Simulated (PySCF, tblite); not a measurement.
**CH4F3GeSi radical: geometry, infrared bands and EPR parameters**

Wanted: the infrared bands and EPR parameters of CH4F3GeSi radical (`FC(F)(F)[SiH][GeH3]`), by calculation.

The runs use tblite 0.8.0 and PySCF 2.14.0, with density-fitted response routines of our own; the level of theory stands in each step. All values are computed, except where a source is named. Atoms count from 0, in the outputs and in this text.

### Step 1. The starting structure

10 atoms, charge 0, multiplicity 2; geometry from: force field or distance geometry start.

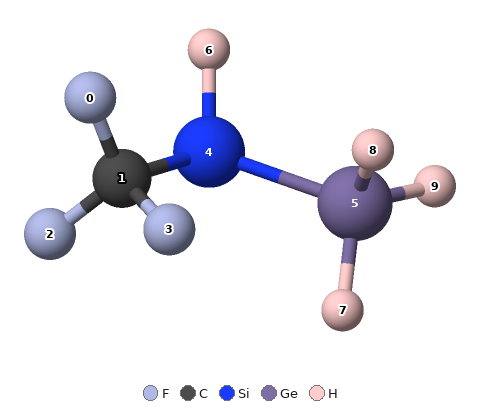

The starting geometry (fluorine light blue, carbon dark grey, silicon blue, germanium purple, hydrogen pink), atoms numbered.

### Step 2. Optimising the geometry with GFN2-xTB

Job settings and geometry (Å):

```
{"job": {"kind": "relax", "xc": "GFN2-xTB", "basis": "xTB"}, "charge": 0, "multiplicity": 2}
F     -2.296800     0.616800     0.917900
C     -1.641600    -0.057500    -0.087900
F     -2.479000    -0.430300    -1.084200
F     -1.176600    -1.230900     0.485200
Si    -0.148000     0.880400    -0.703700
Ge     1.721600    -0.287700     0.014600
H     -0.186600     2.227100    -0.134500
H      1.575100    -1.712100    -0.580600
H      1.600200    -0.369400     1.570200
H      3.040600     0.368300    -0.419600
```

Started as:

```sh
$ OMP_NUM_THREADS=1 python probes_run.py task.json out
```

One launch serves the whole session: the jobs run in the order shown.

What it wrote:

```text
step      E/eV     max force
  0    -597.87520    2.086
  1    -597.99683    1.097
  2    -598.09434    1.007
  3    -598.14406    0.702
  4    -598.15978    0.272
  5    -598.16836    0.253
  6    -598.17953    0.408
  7    -598.19228    0.468
  8    -598.20236    0.317
  9    -598.20699    0.195
 10    -598.20880    0.121
 11    -598.21025    0.146
 12    -598.21210    0.140
 13    -598.21371    0.121
 14    -598.21480    0.089
 15    -598.21545    0.071
 16    -598.21593    0.066
 17    -598.21632    0.061
 18    -598.21665    0.053
 19    -598.21697    0.055
 20    -598.21736    0.065
 21    -598.21790    0.091
 22    -598.21852    0.081
 23    -598.21899    0.055
 24    -598.21922    0.033
 25    -598.21932    0.029
 26    -598.21941    0.031
 27    -598.21955    0.042
 28    -598.21977    0.046
 29    -598.22002    0.056
 30    -598.22021    0.042
 31    -598.22030    0.021
 32    -598.22033    0.019
 33    -598.22036    0.018
 34    -598.22042    0.030
 35    -598.22049    0.032
 36    -598.22054    0.020
 37    -598.22057    0.012
 38    -598.22058    0.014
 39    -598.22061    0.018
 40    -598.22065    0.025
 41    -598.22070    0.027
 42    -598.22076    0.026
 43    -598.22083    0.026
 44    -598.22091    0.027
 45    -598.22102    0.035
 46    -598.22113    0.025
 47    -598.22119    0.021
 48    -598.22123    0.022
 49    -598.22127    0.022
 50    -598.22136    0.035
 51    -598.22150    0.044
 52    -598.22167    0.042
 53    -598.22181    0.030
 54    -598.22188    0.018
 55    -598.22192    0.020
 56    -598.22198    0.024
 57    -598.22203    0.025
 58    -598.22208    0.023
 59    -598.22212    0.020
 60    -598.22215    0.017
 61    -598.22217    0.015
 62    -598.22218    0.011
 63    -598.22219    0.008
```

The steps of the relaxation: (not every step is listed)

```tsv
step	energy from step 0 (eV)	largest force (eV/Å)
0	0.0000	2.0862
1	-0.1216	1.0972
2	-0.2191	1.0071
3	-0.2689	0.7015
4	-0.2846	0.2721
5	-0.2932	0.2533
6	-0.3043	0.4078
7	-0.3171	0.4685
8	-0.3272	0.3172
13	-0.3385	0.1214
18	-0.3415	0.0531
23	-0.3438	0.0551
28	-0.3446	0.0458
33	-0.3452	0.0183
38	-0.3454	0.0144
43	-0.3456	0.0260
48	-0.3460	0.0222
53	-0.3466	0.0295
58	-0.3469	0.0227
59	-0.3469	0.0201
60	-0.3470	0.0167
61	-0.3470	0.0145
62	-0.3470	0.0107
63	-0.3470	0.0079
```

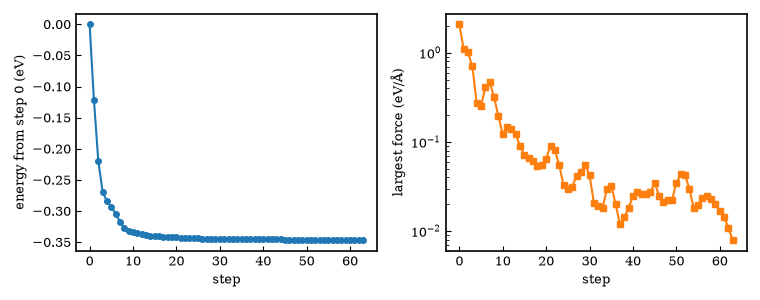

Energy and force, step by step.

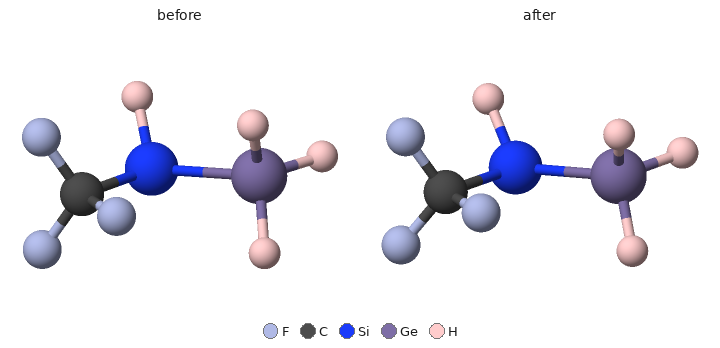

The geometry before (left) and after (right).

Close pairs (by a distance rule), those that changed most:

```tsv
bond	before (Å)	after (Å)	change (Å)
C1–Si4	1.868	1.962	+0.094
Ge5–H8	1.562	1.497	-0.065
Ge5–H7	1.551	1.496	-0.055
Ge5–H9	1.536	1.500	-0.036
F0–C1	1.377	1.346	-0.030
Si4–Ge5	2.319	2.344	+0.026
C1–F3	1.386	1.363	-0.024
C1–F2	1.354	1.343	-0.010
```

The next job starts from the end point, and lists it.

### Step 3. Harmonic vibrations with GFN2-xTB

Job settings and geometry (Å):

```
{"job": {"kind": "ir", "xc": "GFN2-xTB", "basis": "xTB"}, "charge": 0, "multiplicity": 2}
F     -2.258232     0.615162     0.905395
C     -1.606177    -0.039197    -0.074152
F     -2.540433    -0.437913    -0.953445
F     -1.117143    -1.176377     0.495507
Si    -0.094458     0.977093    -0.803160
Ge     1.667141    -0.318211     0.042264
H     -0.381369     2.321105    -0.278962
H      1.695026    -1.659556    -0.618907
H      1.644554    -0.580540     1.516134
H      2.999974     0.303090    -0.253201
```

What it wrote:

```text
mode    cm-1     km/mol
  1      11.8      0.66
  2      91.4      2.33
  3     120.4      0.24
  4     201.3      0.81
  5     218.5      1.02
  6     322.7     33.38
  7     353.4     63.08
  8     388.7     45.09
  9     414.1      2.38
 10     438.1      6.44
 11     455.6      7.88
 12     463.4     16.09
 13     619.1    207.37
 14     646.3      3.75
 15     765.2    502.42
 16     861.1    103.66
 17     868.3    124.59
 18     977.9    202.25
 19    1030.8    225.30
 20    1118.5    115.11
 21    1946.1     90.93
 22    2028.2    414.83
 23    2047.6    362.67
 24    2193.1    317.95
```

Which atoms move in the most intense modes:

```tsv
cm⁻¹	km/mol	atoms
619	207.4	H6 83 %
765	502.4	H7 34 %, H9 32 %, H8 28 %
868	124.6	H7 47 %, H9 40 %, H8 11 %
978	202.2	C1 71 %, F3 23 %
1031	225.3	C1 71 %, F0 16 %, F2 13 %
2028	414.8	H8 51 %, H9 46 %
2048	362.7	H7 78 %, H9 15 %
2193	317.9	H6 96 %
```

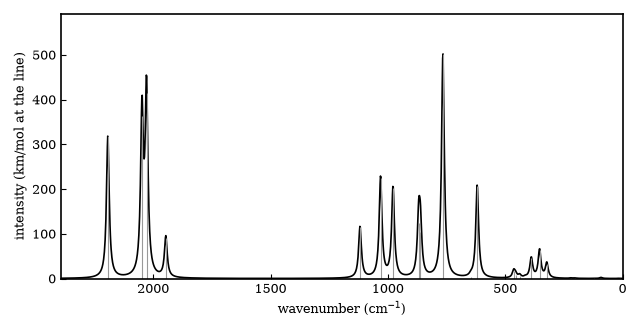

The infrared spectrum from these modes, unscaled. Lines are broadened to a width of 14 cm⁻¹ (Lorentzian).

### Step 4. g tensor and hyperfine couplings: B3LYP/def2-TZVP-core+pcH-1

Settings changed since step 3:

```diff
@@ -1,2 +1,2 @@
-{"job": {"kind": "ir", "xc": "GFN2-xTB", "basis": "xTB"}, "charge": 0, "multiplicity": 2}
+{"job": {"kind": "epr", "basis": "pcH-1"}, "charge": 0, "multiplicity": 2}
 F     -2.258232     0.615162     0.905395
```

With the program's defaults for keys left out, this is: UKS B3LYP, def2-TZVP-core on Ge, pcH-1 on C F H Si, non-relativistic, mean-field spin-orbit, GIAO.

What it wrote:

```text
UKS, coarse grid
  cycle   1  E = -2706.39419659  |g| = 1.44e+00
  cycle   2  E = -2706.18455022  |g| = 1.30e+00
  cycle   3  E = -2706.51842610  |g| = 4.21e-01
  cycle   4  E = -2706.56701788  |g| = 1.03e-01
  cycle   5  E = -2706.56898725  |g| = 1.55e-02
  cycle   6  E = -2706.56902998  |g| = 3.55e-03
  cycle   7  E = -2706.56903527  |g| = 1.04e-03
  cycle   8  E = -2706.56903626  |g| = 5.52e-04
UKS, final grid
  cycle   1  E = -2706.56897659  |g| = 8.24e-04
  cycle   2  E = -2706.56897629  |g| = 1.33e-03
  cycle   3  E = -2706.56897677  |g| = 3.30e-05
  cycle   4  E = -2706.56897677  |g| = 2.44e-05
E = -2706.56897677 Eh   <S^2> = 0.7523 (exact 0.7500)
g shifts (ppm)      1          2          3
  rmc          -148       -148       -148
  gc             57         23         68
  oz_so       -1265         12       5498
  total       -1357       -113       5418
hyperfine (MHz)  atom isotope    a_iso     a_fc   dipolar eigenvalues
    0   19F      62.57      62.57    -32.61    -31.19     63.80
    1   13C      12.19      12.21     -2.36     -2.03      4.39
    2   19F       5.04       5.13     -7.92     -5.06     12.98
    3   19F      42.68      42.68    -27.05    -24.76     51.81
    4  29Si    -481.68    -482.66   -174.86     86.52     88.34
    5  73Ge     -18.51     -18.66     -5.35      2.17      3.18
    6    1H      45.68      45.66     -9.43      1.48      7.95
    7    1H      -3.57      -3.57     -2.43     -1.28      3.71
    8    1H      82.31      82.30     -1.75     -0.24      1.98
    9    1H      -3.78      -3.79     -2.27     -1.01      3.28
```

Run time: 2.1 min. Hardware: 1 thread of Arm Neoverse V2, shared host; peak memory 1.1 GiB.

Principal g values 2.00096, 2.00221, 2.00774; g(iso) = 2.00364, against 2.00232 for a free electron.

Mean a(iso) over the nuclei that a row names, and the largest dipolar term of the row (other rows stand at the frozen geometry):

```tsv
nuclei	isotope	a(iso) (MHz)	a(iso) (G, at g = 2.0023)	largest dipolar term (MHz)
Si4	29Si	-481.7	-171.9	-174.9
H6	1H	45.7	16.3	-9.4
F0, F2, F3	19F	36.8	13.1	63.8
H7, H8, H9	1H	25.0	8.9	3.7
Ge5	73Ge	-18.5	-6.6	-5.4
C1	13C	12.2	4.4	4.4
```

Mulliken spin populations:

```tsv
atom	value (e)
F0	0.01
C1	-0.01
F2	0.00
F3	0.01
Si4	0.94
Ge5	0.01
H6	0.01
H7	0.00
H8	0.04
H9	0.00
```

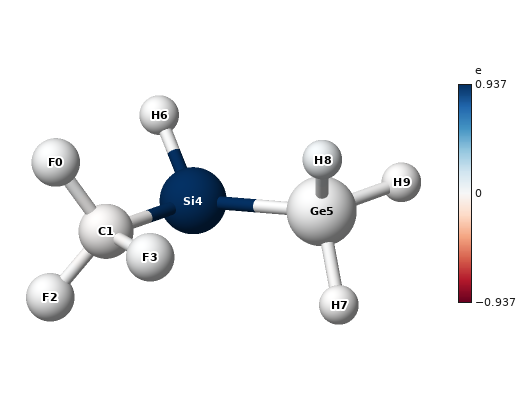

Mulliken spin populations, as colours on the atoms.

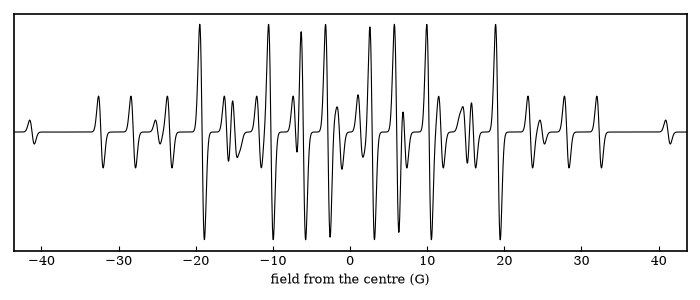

First-order isotropic spectrum (first derivative, main isotopes with spin only, couplings over 0.8 MHz, Gaussian width 0.3 G; couplings of the frozen geometry, rotation of groups not averaged beyond the rows shown).

The fields below are evaluated on a grid from the run's orbitals.

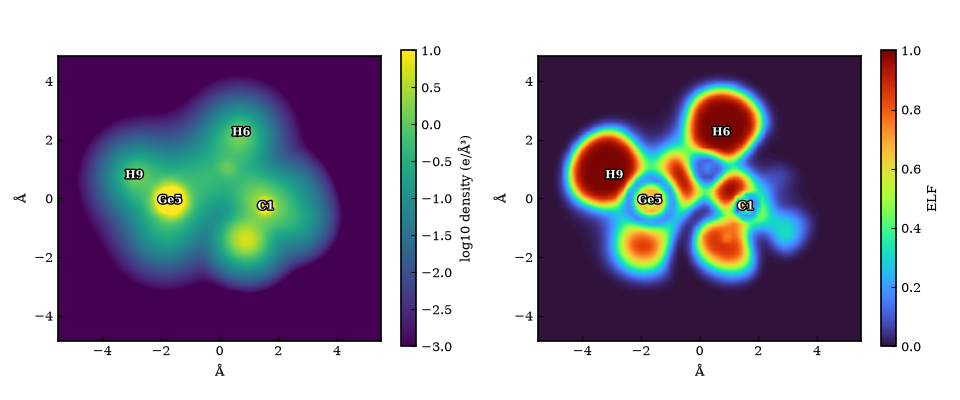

Density (left) and ELF (right) in a plane through or near 4 of the atoms.

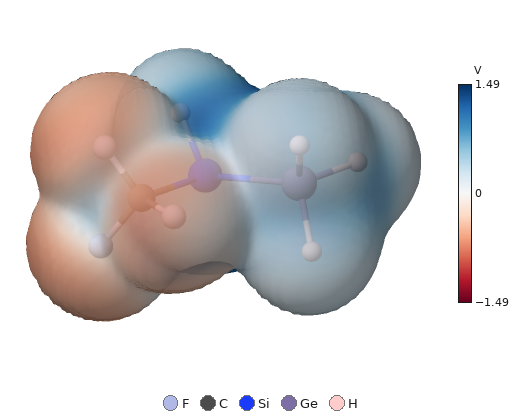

The potential that a unit positive charge feels on the 0.002 e/bohr³ surface, from -0.64 V near F3 to 1.49 V near Si4.

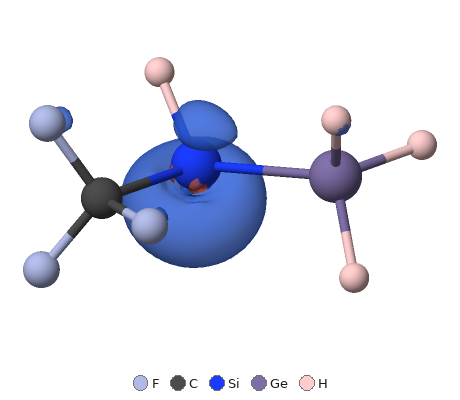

Spin density at ±0.06 e/Å³ (alpha excess blue, beta excess red).

### Step 5. Outcome

| quantity | value |
| --- | --- |
| strongest single infrared mode (GFN2-xTB) | 765 cm⁻¹, 502 km/mol |
| zero-point energy (GFN2-xTB) | 26.6 kcal/mol |
| g(iso) (B3LYP) | 2.00364 |
| ⟨S²⟩ | 0.752 (exact 0.75) |
| largest a(iso) (averaged by class) | 29Si on Si4, -481.7 MHz |
| surface potential, least and greatest | -0.64 V and 1.49 V |

What this shows: Over 63 steps the energy fell by 0.347 eV; of the close pairs, C1–Si4 changed most, 1.868 to 1.962 Å. No mode is imaginary among the 24: a minimum at this level. The strongest single mode, at 765 cm⁻¹, is spread over several atoms, H7, H9, H8 among them. GFN2-xTB is a fitted tight-binding method: band positions and strengths are rough. Its intensities can rank the bands wrongly. Most of the unpaired spin sits on Si4 (0.94 e). The isotropic g lies 1.3 ppt above the free-electron value. The hyperfine terms hold no scalar relativity, which the heavier nuclei need.
